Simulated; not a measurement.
# Shell filling in a jellium sphere with rs = 5.11 bohr, N = 20 to 24

Which level does each new electron take in a jellium sphere with rs = 5.11 bohr, and at which counts is the cluster hardest to charge further? Each count tries a few candidate levels and keeps the lowest. The background charge grows with the count, so each cluster is neutral; its cation and anion are computed too.

Program: a radial solver, version 2. Model: non-relativistic spin-polarised Kohn-Sham, PBEsol, spherically averaged shells. All values are calculated.

## 1. The system

```
well                     : a jellium sphere with rs = 5.11 bohr
functional               : PBEsol
levels                   : named by radial order: 1s, 1p, 1d, 2s, 1f and so on
units                    : hartree and bohr; summary energies in eV
configuration carried in : 1s2 1p6 1d10 2s(up 1, down 0) (N = 19, energy -1.285388)
```

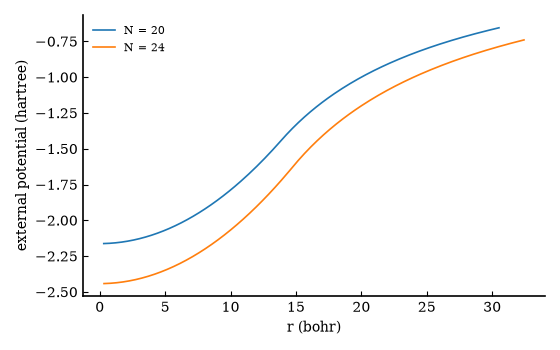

The external potential that the electrons feel, for the smallest and largest background.

## 2. N = 20

Trying: add 1f up (1s2 1p6 1d10 2s(up 1, down 0) 1f(up 1, down 0)): the run did not converge.

Trying: add 1f down. Settings:

```ini
kind = jellium
xc = PBESOL
rs = 5.11  # bohr
electrons = 20
background = 20  # e
configuration = 1s2 1p6 1d10 2s(up 1, down 0) 1f(up 0, down 1)
```

Command:

```sh
python run_model.py task.json out
```

task.json names the series; the program runs every candidate in turn, and a move starts from the lowest state found so far. In the records, mag is the spin moment and err the last SCF error.

Main fields of the result record, rounded:

```text
{
  "status": "converged",
  "energy_total [hartree]": -1.34256773,
  "energy_kinetic [hartree]": 0.8298578,
  "energy_external [hartree]": -34.41944,
  "energy_hartree [hartree]": 17.14039,
  "energy_xc [hartree]": -2.196064,
  "energy_background [hartree]": 17.30269,
  "orbitals [level, occupation, hartree, mean radius in bohr]": [
    ["1s up", 1, -0.140763, 8.0893],
    ["1p up", 3, -0.121133, 10.0164],
    ["1d up", 5, -0.0983499, 11.1076],
    ["2s up", 1, -0.0925276, 8.74768],
    ["1s down", 1, -0.13662, 9.19359],
    ["1p down", 3, -0.121508, 10.244],
    ["1d down", 5, -0.0997479, 11.1396],
    ["1f down", 1, -0.0732778, 11.9413]
  ],
  "r2_mean [bohr^2]": 119.0143,
  "mag [bohr magneton]": 0,
  "err": 1.9e-09,
  "spill_out [electrons]": 2.300288
}
```

Trying: add 2s down. Changed: configuration = 1s2 1p6 1d10 2s2.

Result:

```text
{
  "status": "converged",
  "energy_total [hartree]": -1.35056366,
  "energy_kinetic [hartree]": 0.8054044,
  "energy_external [hartree]": -34.4137,
  "energy_hartree [hartree]": 17.13506,
  "energy_xc [hartree]": -2.180014,
  "energy_background [hartree]": 17.30269,
  "orbitals [level, occupation, hartree, mean radius in bohr]": [
    ["1s up", 1, -0.137074, 9.11556],
    ["1p up", 3, -0.121632, 10.3096],
    ["1d up", 5, -0.100158, 11.1968],
    ["2s up", 1, -0.0824206, 8.75279],
    ["1s down", 1, -0.137074, 9.11556],
    ["1p down", 3, -0.121632, 10.3096],
    ["1d down", 5, -0.100158, 11.1968],
    ["2s down", 1, -0.0824206, 8.75279]
  ],
  "r2_mean [bohr^2]": 119.1701,
  "mag [bohr magneton]": 0,
  "err": 1.8e-09,
  "spill_out [electrons]": 2.400089
}
```

The cation, at the same background (1s2 1p6 1d10 2s(up 0, down 1)): the run did not converge.

The anion, at the same background. Changed: electrons = 21, configuration = 1s2 1p6 1d10 2s2 1f(up 1, down 0).

Result:

```text
{
  "status": "converged",
  "energy_total [hartree]": -1.39320742,
  "energy_kinetic [hartree]": 0.8360793,
  "energy_external [hartree]": -35.73531,
  "energy_hartree [hartree]": 18.47639,
  "energy_xc [hartree]": -2.273052,
  "energy_background [hartree]": 17.30269,
  "orbitals [level, occupation, hartree, mean radius in bohr]": [
    ["1s up", 1, -0.0729738, 9.19262],
    ["1p up", 3, -0.057758, 10.4704],
    ["1d up", 5, -0.0369228, 11.4195],
    ["2s up", 1, -0.021025, 9.06818],
    ["1f up", 1, -0.0117344, 12.2801],
    ["1s down", 1, -0.0721054, 9.03094],
    ["1p down", 3, -0.0563091, 10.3634],
    ["1d down", 5, -0.0350284, 11.3489],
    ["2s down", 1, -0.0200876, 9.11646]
  ],
  "r2_mean [bohr^2]": 124.8355,
  "mag [bohr magneton]": 1,
  "err": 8.7e-10,
  "spill_out [electrons]": 3.063502
}
```

| candidate | configuration | above the lowest (eV) |
| --- | --- | --- |
| add 1f up | 1s2 1p6 1d10 2s(up 1, down 0) 1f(up 1, down 0) | not converged |
| add 1f down | 1s2 1p6 1d10 2s(up 1, down 0) 1f(up 0, down 1) | 0.218 |
| add 2s down | 1s2 1p6 1d10 2s2 | lowest |

Kept: 1s2 1p6 1d10 2s2.

## 3. N = 21

Trying: add 1f up. Settings:

```ini
kind = jellium
xc = PBESOL
rs = 5.11  # bohr
electrons = 21
background = 21  # e
configuration = 1s2 1p6 1d10 2s2 1f(up 1, down 0)
```

Main fields of the result record, rounded:

```text
{
  "status": "converged",
  "energy_total [hartree]": -1.41121878,
  "energy_kinetic [hartree]": 0.8580405,
  "energy_external [hartree]": -37.33043,
  "energy_hartree [hartree]": 18.5862,
  "energy_xc [hartree]": -2.293508,
  "energy_background [hartree]": 18.76848,
  "orbitals [level, occupation, hartree, mean radius in bohr]": [
    ["1s up", 1, -0.13863, 9.24983],
    ["1p up", 3, -0.123635, 10.4654],
    ["1d up", 5, -0.102803, 11.3505],
    ["2s up", 1, -0.0856853, 8.77176],
    ["1f up", 1, -0.0773192, 12.1167],
    ["1s down", 1, -0.137678, 9.09142],
    ["1p down", 3, -0.12212, 10.3635],
    ["1d down", 5, -0.10086, 11.2843],
    ["2s down", 1, -0.084775, 8.82799]
  ],
  "r2_mean [bohr^2]": 123.026,
  "mag [bohr magneton]": 1,
  "err": 1.7e-09,
  "spill_out [electrons]": 2.471161
}
```

Trying: move 2s down to 1f up (1s2 1p6 1d10 2s(up 1, down 0) 1f(up 2, down 0)): the run did not converge.

The cation, at the same background. Changed: electrons = 20, configuration = 1s2 1p6 1d10 2s2.

Result:

```text
{
  "status": "converged",
  "energy_total [hartree]": -1.30212049,
  "energy_kinetic [hartree]": 0.8220457,
  "energy_external [hartree]": -35.90803,
  "energy_hartree [hartree]": 17.20981,
  "energy_xc [hartree]": -2.19443,
  "energy_background [hartree]": 18.76848,
  "orbitals [level, occupation, hartree, mean radius in bohr]": [
    ["1s up", 1, -0.204367, 9.15489],
    ["1p up", 3, -0.189087, 10.3029],
    ["1d up", 5, -0.167605, 11.1449],
    ["2s up", 1, -0.148868, 8.54677],
    ["1s down", 1, -0.204367, 9.15489],
    ["1p down", 3, -0.189087, 10.3029],
    ["1d down", 5, -0.167605, 11.1449],
    ["2s down", 1, -0.148868, 8.54677]
  ],
  "r2_mean [bohr^2]": 117.929,
  "mag [bohr magneton]": 0,
  "err": 1.8e-09,
  "spill_out [electrons]": 1.922986
}
```

The anion, at the same background. Changed: electrons = 22, configuration = 1s2 1p6 1d10 2s2 1f(up 2, down 0).

Result:

```text
{
  "status": "converged",
  "energy_total [hartree]": -1.45744426,
  "energy_kinetic [hartree]": 0.8871793,
  "energy_external [hartree]": -38.70158,
  "energy_hartree [hartree]": 19.97683,
  "energy_xc [hartree]": -2.388353,
  "energy_background [hartree]": 18.76848,
  "orbitals [level, occupation, hartree, mean radius in bohr]": [
    ["1s up", 1, -0.0751545, 9.32051],
    ["1p up", 3, -0.060357, 10.6169],
    ["1d up", 5, -0.0400999, 11.5598],
    ["2s up", 1, -0.0246646, 9.0618],
    ["1f up", 2, -0.0155222, 12.3987],
    ["1s down", 1, -0.0735076, 9.00181],
    ["1p down", 3, -0.057587, 10.4097],
    ["1d down", 5, -0.0364899, 11.4259],
    ["2s down", 1, -0.0229015, 9.16996]
  ],
  "r2_mean [bohr^2]": 128.5087,
  "mag [bohr magneton]": 2,
  "err": 1.4e-09,
  "spill_out [electrons]": 3.127257
}
```

| candidate | configuration | above the lowest (eV) |
| --- | --- | --- |
| add 1f up | 1s2 1p6 1d10 2s2 1f(up 1, down 0) | lowest |
| move 2s down to 1f up | 1s2 1p6 1d10 2s(up 1, down 0) 1f(up 2, down 0) | not converged |

Lowest: 1s2 1p6 1d10 2s2 1f(up 1, down 0).

From the same record, its empty bound levels (hartree) and its density (bohr, e/bohr³):

```text
empty: [["2p up", -0.05584], ["1g up", -0.048144], ["2d up", -0.027079], ["1f down", -0.075068], ["2p down", -0.054815], ["1g down", -0.045701], ["2d down", -0.025876]]
r: [0.4437, 1.559, 2.673, 3.788, 4.903, 6.018, 7.133, 8.248, 9.363, 10.48, 11.59, 12.71, 13.82, 14.94, 16.05, 17.17, 18.28, 19.4, 20.51, 21.63]
n: [0.002542, 0.002413, 0.002181, 0.001927, 0.001741, 0.001692, 0.001787, 0.001963, 0.002093, 0.002037, 0.001729, 0.001231, 0.0007247, 0.0003502, 0.0001474, 5.687e-05, 2.136e-05, 7.774e-06, 2.808e-06, 9.908e-07]
```

## 4. 22 electrons

Trying: add 1f up. Settings:

```ini
kind = jellium
xc = PBESOL
rs = 5.11  # bohr
electrons = 22
background = 22  # e
configuration = 1s2 1p6 1d10 2s2 1f(up 2, down 0)
```

Main fields of the result record, rounded:

```text
{
  "status": "converged",
  "energy_total [hartree]": -1.47509352,
  "energy_kinetic [hartree]": 0.9090323,
  "energy_external [hartree]": -40.34437,
  "energy_hartree [hartree]": 20.0874,
  "energy_xc [hartree]": -2.408721,
  "energy_background [hartree]": 20.28157,
  "orbitals [level, occupation, hartree, mean radius in bohr]": [
    ["1s up", 1, -0.139943, 9.37414],
    ["1p up", 3, -0.125345, 10.6129],
    ["1d up", 5, -0.105095, 11.4972],
    ["2s up", 1, -0.0886, 8.79423],
    ["1f up", 2, -0.0802626, 12.2526],
    ["1s down", 1, -0.138155, 9.06026],
    ["1p down", 3, -0.122461, 10.4141],
    ["1d down", 5, -0.101398, 11.3704],
    ["2s down", 1, -0.0868799, 8.91568]
  ],
  "r2_mean [bohr^2]": 126.7817,
  "mag [bohr magneton]": 2,
  "err": 1.1e-09,
  "spill_out [electrons]": 2.537158
}
```

Trying: add 1f down. Changed: configuration = 1s2 1p6 1d10 2s2 1f(up 1, down 1).

Result:

```text
{
  "status": "converged",
  "energy_total [hartree]": -1.47296469,
  "energy_kinetic [hartree]": 0.9084965,
  "energy_external [hartree]": -40.34291,
  "energy_hartree [hartree]": 20.08596,
  "energy_xc [hartree]": -2.406079,
  "energy_background [hartree]": 20.28157,
  "orbitals [level, occupation, hartree, mean radius in bohr]": [
    ["1s up", 1, -0.139134, 9.21829],
    ["1p up", 3, -0.124002, 10.5181],
    ["1d up", 5, -0.103368, 11.4389],
    ["2s up", 1, -0.0879427, 8.85658],
    ["1f up", 1, -0.0782748, 12.2201],
    ["1s down", 1, -0.139134, 9.21829],
    ["1p down", 3, -0.124002, 10.5181],
    ["1d down", 5, -0.103368, 11.4389],
    ["2s down", 1, -0.0879427, 8.85658],
    ["1f down", 1, -0.0782748, 12.2201]
  ],
  "r2_mean [bohr^2]": 126.8032,
  "mag [bohr magneton]": 0,
  "err": 5.4e-10,
  "spill_out [electrons]": 2.539258
}
```

Trying: add 2p up. Changed: configuration = 1s2 1p6 1d10 2s2 1f(up 1, down 0) 2p(up 1, down 0).

Result:

```text
{
  "status": "converged",
  "energy_total [hartree]": -1.45388489,
  "energy_kinetic [hartree]": 0.9086028,
  "energy_external [hartree]": -40.29615,
  "energy_hartree [hartree]": 20.04336,
  "energy_xc [hartree]": -2.391259,
  "energy_background [hartree]": 20.28157,
  "orbitals [level, occupation, hartree, mean radius in bohr]": [
    ["1s up", 1, -0.14155, 9.45102],
    ["1p up", 3, -0.12721, 10.6232],
    ["1d up", 5, -0.106994, 11.5151],
    ["2s up", 1, -0.0890968, 9.00802],
    ["1f up", 1, -0.0822363, 12.2816],
    ["2p up", 1, -0.061113, 10.7008],
    ["1s down", 1, -0.138344, 9.54832],
    ["1p down", 3, -0.124358, 10.6338],
    ["1d down", 5, -0.104211, 11.4577],
    ["2s down", 1, -0.0844517, 8.7462]
  ],
  "r2_mean [bohr^2]": 127.5897,
  "mag [bohr magneton]": 2,
  "err": 1.1e-09,
  "spill_out [electrons]": 2.729499
}
```

Trying: move 1f up to 1f down: the same state as a run above.

Trying: move 2s down to 1f up (1s2 1p6 1d10 2s(up 1, down 0) 1f(up 3, down 0)): the run did not converge.

The cation, at the same background. Changed: electrons = 21, configuration = 1s2 1p6 1d10 2s2 1f(up 1, down 0).

Result:

```text
{
  "status": "converged",
  "energy_total [hartree]": -1.36332358,
  "energy_kinetic [hartree]": 0.8748009,
  "energy_external [hartree]": -38.87417,
  "energy_hartree [hartree]": 18.66253,
  "energy_xc [hartree]": -2.308047,
  "energy_background [hartree]": 20.28157,
  "orbitals [level, occupation, hartree, mean radius in bohr]": [
    ["1s up", 1, -0.204941, 9.28736],
    ["1p up", 3, -0.190093, 10.4595],
    ["1d up", 5, -0.169257, 11.3026],
    ["2s up", 1, -0.151259, 8.58221],
    ["1f up", 1, -0.143572, 12.0142],
    ["1s down", 1, -0.203932, 9.13151],
    ["1p down", 3, -0.188534, 10.361],
    ["1d down", 5, -0.167281, 11.2392],
    ["2s down", 1, -0.150368, 8.64231]
  ],
  "r2_mean [bohr^2]": 121.8235,
  "mag [bohr magneton]": 1,
  "err": 5.2e-10,
  "spill_out [electrons]": 1.9926
}
```

The anion, at the same background. Changed: electrons = 23, configuration = 1s2 1p6 1d10 2s2 1f(up 3, down 0).

Result:

```text
{
  "status": "converged",
  "energy_total [hartree]": -1.52450436,
  "energy_kinetic [hartree]": 0.9367872,
  "energy_external [hartree]": -41.76426,
  "energy_hartree [hartree]": 21.52653,
  "energy_xc [hartree]": -2.505134,
  "energy_background [hartree]": 20.28157,
  "orbitals [level, occupation, hartree, mean radius in bohr]": [
    ["1s up", 1, -0.0770875, 9.43957],
    ["1p up", 3, -0.0626633, 10.7568],
    ["1d up", 5, -0.0429362, 11.6953],
    ["2s up", 1, -0.0279891, 9.06283],
    ["1f up", 3, -0.0189289, 12.5165],
    ["1s down", 1, -0.0747489, 8.96561],
    ["1p down", 3, -0.0586821, 10.453],
    ["1d down", 5, -0.037755, 11.5027],
    ["2s down", 1, -0.0254764, 9.24094]
  ],
  "r2_mean [bohr^2]": 132.0981,
  "mag [bohr magneton]": 3,
  "err": 7.5e-10,
  "spill_out [electrons]": 3.186092
}
```

| candidate | configuration | above the lowest (eV) |
| --- | --- | --- |
| add 1f up | 1s2 1p6 1d10 2s2 1f(up 2, down 0) | lowest |
| add 1f down | 1s2 1p6 1d10 2s2 1f(up 1, down 1) | 0.0579 |
| add 2p up | 1s2 1p6 1d10 2s2 1f(up 1, down 0) 2p(up 1, down 0) | 0.577 |
| move 1f up to 1f down | 1s2 1p6 1d10 2s2 1f(up 1, down 1) | 0.0579 |
| move 2s down to 1f up | 1s2 1p6 1d10 2s(up 1, down 0) 1f(up 3, down 0) | not converged |

Kept: 1s2 1p6 1d10 2s2 1f(up 2, down 0).

## 5. N = 23

Trying: add 1f up. Settings:

```ini
kind = jellium
xc = PBESOL
rs = 5.11  # bohr
electrons = 23
background = 23  # e
configuration = 1s2 1p6 1d10 2s2 1f(up 3, down 0)
```

Main fields of the result record, rounded:

```text
{
  "status": "converged",
  "energy_total [hartree]": -1.54184613,
  "energy_kinetic [hartree]": 0.9584498,
  "energy_external [hartree]": -43.45375,
  "energy_hartree [hartree]": 21.63761,
  "energy_xc [hartree]": -2.525374,
  "energy_background [hartree]": 21.84121,
  "orbitals [level, occupation, hartree, mean radius in bohr]": [
    ["1s up", 1, -0.14106, 9.49008],
    ["1p up", 3, -0.126816, 10.7538],
    ["1d up", 5, -0.1071, 11.6385],
    ["2s up", 1, -0.0912315, 8.82009],
    ["1f up", 3, -0.0828724, 12.3849],
    ["1s down", 1, -0.13854, 9.02124],
    ["1p down", 3, -0.122687, 10.4604],
    ["1d down", 5, -0.101803, 11.4546],
    ["2s down", 1, -0.0887705, 9.01534]
  ],
  "r2_mean [bohr^2]": 130.4511,
  "mag [bohr magneton]": 3,
  "err": 7.7e-10,
  "spill_out [electrons]": 2.598201
}
```

Trying: add 1f down. Changed: configuration = 1s2 1p6 1d10 2s2 1f(up 2, down 1).

Result:

```text
{
  "status": "converged",
  "energy_total [hartree]": -1.53779582,
  "energy_kinetic [hartree]": 0.9574249,
  "energy_external [hartree]": -43.45093,
  "energy_hartree [hartree]": 21.63485,
  "energy_xc [hartree]": -2.520357,
  "energy_background [hartree]": 21.84121,
  "orbitals [level, occupation, hartree, mean radius in bohr]": [
    ["1s up", 1, -0.140372, 9.33496],
    ["1p up", 3, -0.125615, 10.664],
    ["1d up", 5, -0.105548, 11.586],
    ["2s up", 1, -0.0907736, 8.88805],
    ["1f up", 2, -0.0810929, 12.3577],
    ["1s down", 1, -0.139536, 9.17952],
    ["1p down", 3, -0.124247, 10.5672],
    ["1d down", 5, -0.103796, 11.5257],
    ["2s down", 1, -0.0899626, 8.95337],
    ["1f down", 1, -0.0790769, 12.3227]
  ],
  "r2_mean [bohr^2]": 130.4903,
  "mag [bohr magneton]": 1,
  "err": 1.6e-09,
  "spill_out [electrons]": 2.602413
}
```

Trying: add 2p up. Changed: configuration = 1s2 1p6 1d10 2s2 1f(up 2, down 0) 2p(up 1, down 0).

Result:

```text
{
  "status": "converged",
  "energy_total [hartree]": -1.5207497,
  "energy_kinetic [hartree]": 0.9585032,
  "energy_external [hartree]": -43.40818,
  "energy_hartree [hartree]": 21.59534,
  "energy_xc [hartree]": -2.507623,
  "energy_background [hartree]": 21.84121,
  "orbitals [level, occupation, hartree, mean radius in bohr]": [
    ["1s up", 1, -0.142552, 9.56975],
    ["1p up", 3, -0.128566, 10.7618],
    ["1d up", 5, -0.108874, 11.6528],
    ["2s up", 1, -0.0915468, 9.02802],
    ["1f up", 2, -0.0847034, 12.4089],
    ["2p up", 1, -0.0636565, 10.6815],
    ["1s down", 1, -0.138355, 9.54832],
    ["1p down", 3, -0.124333, 10.7012],
    ["1d down", 5, -0.10443, 11.5526],
    ["2s down", 1, -0.0862611, 8.80375]
  ],
  "r2_mean [bohr^2]": 131.1691,
  "mag [bohr magneton]": 3,
  "err": 1.6e-09,
  "spill_out [electrons]": 2.780388
}
```

Trying: move 1f up to 1f down: the same state as a run above.

Trying: move 2s down to 1f up (1s2 1p6 1d10 2s(up 1, down 0) 1f(up 4, down 0)): the run did not converge.

The cation, at the same background. Changed: electrons = 22, configuration = 1s2 1p6 1d10 2s2 1f(up 2, down 0).

Result:

```text
{
  "status": "converged",
  "energy_total [hartree]": -1.42774617,
  "energy_kinetic [hartree]": 0.9258245,
  "energy_external [hartree]": -41.93652,
  "energy_hartree [hartree]": 20.16508,
  "energy_xc [hartree]": -2.423337,
  "energy_background [hartree]": 21.84121,
  "orbitals [level, occupation, hartree, mean radius in bohr]": [
    ["1s up", 1, -0.205334, 9.41006],
    ["1p up", 3, -0.19087, 10.6079],
    ["1d up", 5, -0.170619, 11.4531],
    ["2s up", 1, -0.15335, 8.61938],
    ["1f up", 2, -0.145611, 12.1585],
    ["1s down", 1, -0.203447, 9.10015],
    ["1p down", 3, -0.187908, 10.4148],
    ["1d down", 5, -0.166863, 11.3309],
    ["2s down", 1, -0.151661, 8.74767]
  ],
  "r2_mean [bohr^2]": 125.619,
  "mag [bohr magneton]": 2,
  "err": 1.8e-09,
  "spill_out [electrons]": 2.057241
}
```

The anion, at the same background. Changed: electrons = 24, configuration = 1s2 1p6 1d10 2s2 1f(up 4, down 0).

Result:

```text
{
  "status": "converged",
  "energy_total [hartree]": -1.5941168,
  "energy_kinetic [hartree]": 0.9849486,
  "energy_external [hartree]": -44.92157,
  "energy_hartree [hartree]": 23.12446,
  "energy_xc [hartree]": -2.623165,
  "energy_background [hartree]": 21.84121,
  "orbitals [level, occupation, hartree, mean radius in bohr]": [
    ["1s up", 1, -0.0788138, 9.55106],
    ["1p up", 3, -0.0647259, 10.8914],
    ["1d up", 5, -0.0454893, 11.8271],
    ["2s up", 1, -0.0310508, 9.07048],
    ["1f up", 4, -0.0220187, 12.6337],
    ["1s down", 1, -0.0758689, 8.92175],
    ["1p down", 3, -0.0596315, 10.4924],
    ["1d down", 5, -0.0388577, 11.5786],
    ["2s down", 1, -0.0278407, 9.32742]
  ],
  "r2_mean [bohr^2]": 135.6162,
  "mag [bohr magneton]": 4,
  "err": 1.9e-09,
  "spill_out [electrons]": 3.240238
}
```

| candidate | configuration | above the lowest (eV) |
| --- | --- | --- |
| add 1f up | 1s2 1p6 1d10 2s2 1f(up 3, down 0) | lowest |
| add 1f down | 1s2 1p6 1d10 2s2 1f(up 2, down 1) | 0.110 |
| add 2p up | 1s2 1p6 1d10 2s2 1f(up 2, down 0) 2p(up 1, down 0) | 0.574 |
| move 1f up to 1f down | 1s2 1p6 1d10 2s2 1f(up 2, down 1) | 0.110 |
| move 2s down to 1f up | 1s2 1p6 1d10 2s(up 1, down 0) 1f(up 4, down 0) | not converged |

The series goes on from 1s2 1p6 1d10 2s2 1f(up 3, down 0).

[end of part 1 of 2]
